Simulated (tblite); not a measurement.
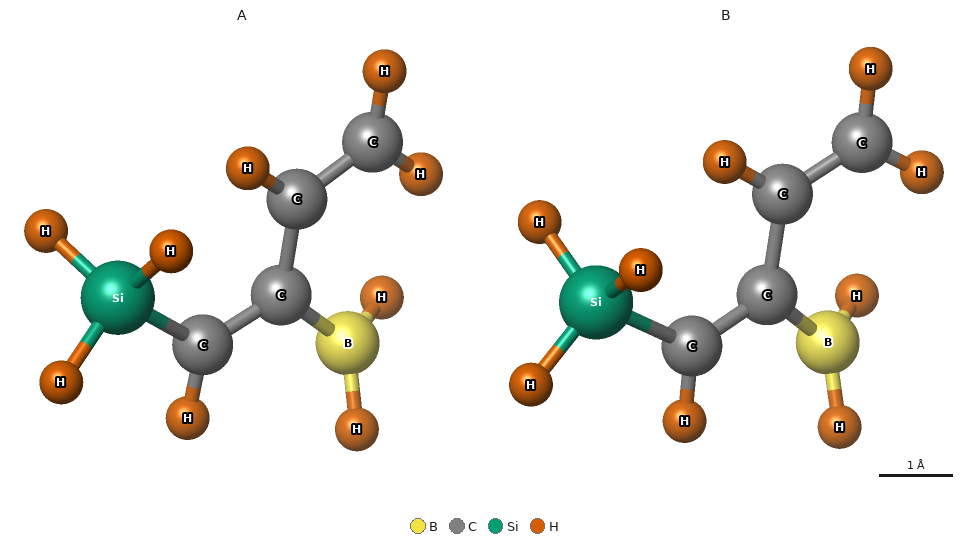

Two geometries of C4H9BSi, drawn at one scale. One is the start of a relaxation, the other its converged end. The picture is a ball-and-stick view, seen at a tilt.

Method: GFN2-xTB geometry optimisation, gas phase in tblite 0.8.0. 

Which of the two is the end point?

Structure B is the relaxed one. The largest move after the best rigid fit is that of an H atom, 0.39 Å. By element the largest moves are H 0.39 Å, C 0.15 Å, Si 0.13 Å, B 0.08 Å. Near-neighbour distances that change, for instance: C–Si 1.828 → 1.884 Å, B–H 1.197 → 1.170 Å, H–Si 1.490 → 1.465 Å, C–H 1.103 → 1.084 Å. Bond angles that change, for instance: C–C–H 114.3° → 121.7°, H–C–H 122.5° → 116.4°, C–C–H 122.0° → 116.0°. The energy falls by 6.36 kcal/mol in 76 geometry steps. The run took 1.1 s on 1 thread of Intel(R) Xeon(R) Processor @ 2.70GHz, on a shared host.
